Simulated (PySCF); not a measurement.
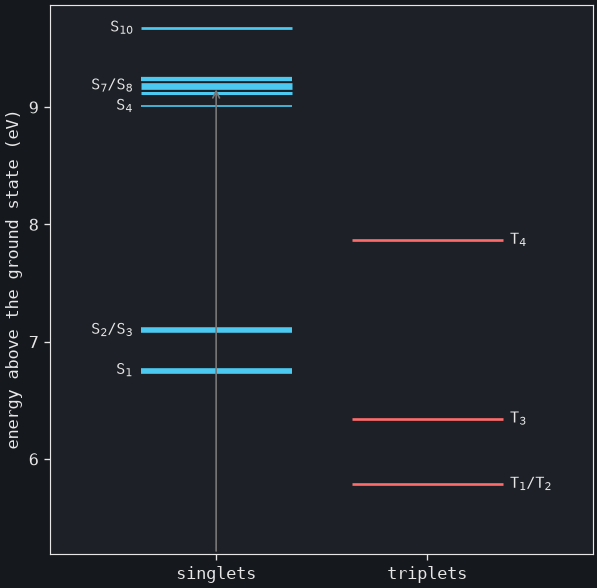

State diagram of AsH₃ (arsine), SMILES [AsH3]. Vertical TDDFT excitations, PBE0/def2-TZVPD in PySCF, at a PBE0-D3(BJ)/def2-SVP geometry (no frequency check), gas phase. Triplets in the Tamm-Dancoff approximation; only the lowest 10 singlets and 4 triplets were computed. Thicker singlet lines are brighter; the arrow marks the brightest. S0, at zero, lies below the range drawn. States within 0.01 eV of each other are merged, with their strengths summed. The highest state may be half of a pair whose partner wasn't computed.

Question: What are the energy, strength and character of the state that the arrow marks?

Answer: S7/S8 at 9.18 eV (135 nm), f = 0.190, mainly HOMO−1/HOMO−2 → LUMO (S5/S6 lies within 0.06 eV, too close to order).

Question: What is the vertical gap between S1 and T1?

Answer: 0.97 eV: S1 at 6.75 eV, T1/T2 at 5.79 eV.

Question: How many of the triplet levels drawn lie below S1?

Answer: 2 of 3 (T1/T2 5.79 eV, T3 6.34 eV, T4 7.87 eV; S1 6.75 eV).

Caveats: states above the negative HOMO energy depend on the basis; core orbitals are frozen in the response.

Run time: the TDDFT PBE0/def2-TZVPD run behind this (4 atoms in its input) took 2 s of wall time on one thread of Arm Neoverse V2, with a peak memory of 0.41 GiB. The host was shared with other jobs, which can slow a run.
